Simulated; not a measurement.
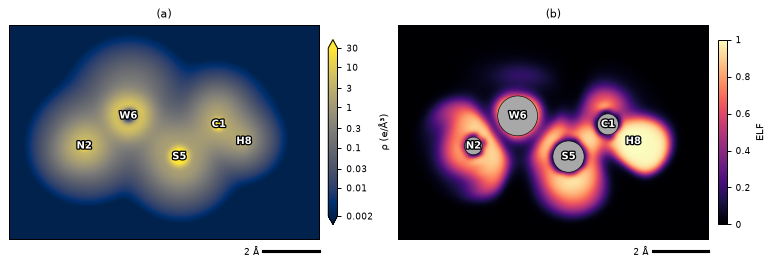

Figure. CH5NOS2W. (a) electron density; (b) electron localisation function on the plane of atoms C1, S5 and W6. Grey discs cover the atomic cores in the ELF map.

Geometry: PBE0-D4/def2-SVP; core potentials replace the inner electrons of W.

The calculation used an electronic-structure code, isolated molecule in a Gaussian basis; Kohn-Sham density functional theory, functional PBE0.

```xyz
11

C    -0.8755   -0.4877    2.1006
N     0.7771   -0.1683   -2.4927
O    -0.8922    1.6598   -0.7905
S     2.0950    1.3398    0.2153
S    -0.3978   -1.2993    0.5354
W     0.3606    0.5088   -0.7384
H    -1.5948    0.3228    1.9204
H    -1.3480   -1.2606    2.7215
H     0.0131   -0.0941    2.6125
H     1.7093   -0.4484   -2.7921
H     0.1533   -0.0727   -3.2921
```

Question: What does the map show?

Answer: The section cuts through C, N, S, W and H sites. C–S (1.83 Å): the density is about 1.2 e/Å³ at the midpoint; the ELF peaks at about 0.90 between the atoms, as expected for a covalent bond. W–N (1.93 Å): the density is about 1.1 e/Å³ at the midpoint; the ELF peaks at about 0.85 in the valence shell of N, 0.6 Å from its nucleus, and is about 0.30 at the midpoint. W–S (2.34 Å): the density is about 0.73 e/Å³ at the midpoint; the ELF peaks at about 0.85 in the valence shell of S, 0.9 Å from its nucleus, and is about 0.55 at the midpoint. C–H (1.10 Å): ρ at the midpoint is about 1.9 e/Å³; the ELF climbs to about 1 towards the hydrogen, as it does in any bond to H (an ordinary covalent bond to hydrogen).

Timing: the run behind this (11 atoms in its input) took 14 s of wall time on 2 threads of AMD EPYC 7R43 (Zen 3). Launch command: `dft run input.yaml --threads 2 --pin off --max-ram 6090MiB --events-out events.jsonl --progress --plain --runs-dir runs`. The host was shared, so the time is rough. The program was a development build.
